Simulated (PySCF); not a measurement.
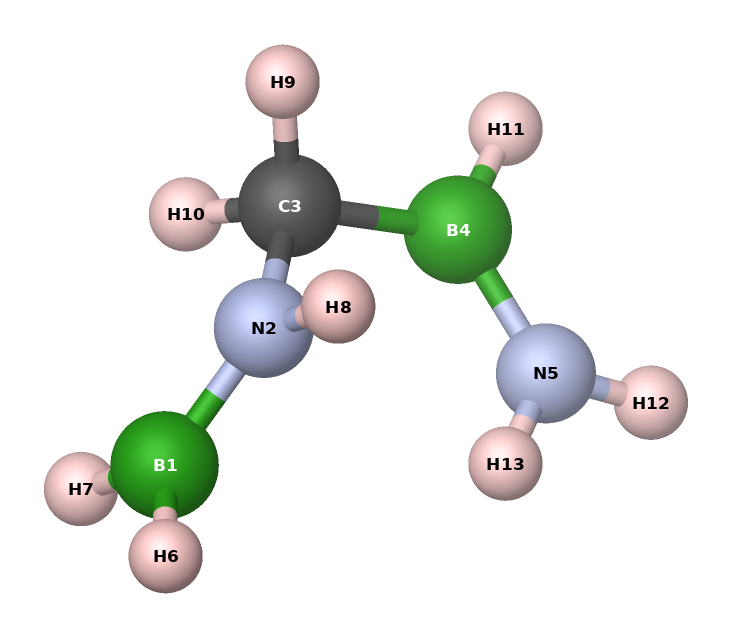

The geometry was computed by an optimisation with GFN2-xTB. No frequency run is at hand to confirm it as a minimum. Level of theory: delta-SCF UKS SCAN, pcX-2 on the ionised atom, pcseg-1 elsewhere, spin-free X2C (PySCF 2.14.0).

Give the core-electron binding energies (to vacuum) of B1 1s, N2 1s, C3 1s, B4 1s, N5 1s.

```
atom  level  binding energy (eV)
  B1     1s                194.8
  N2     1s                405.1
  C3     1s                290.9
  B4     1s                195.5
  N5     1s                405.3
```

The geometry is semi-empirical. Around B such bond lengths and angles can be off by a tenth of an ångström or more and by several degrees, and values that hang on the shape move with them.

Run time: the PySCF run behind this (13 atoms in its input) took 47 s on one thread of Arm Neoverse V1, with a peak memory of 0.43 GiB. The host was shared with other jobs, which can slow a run.
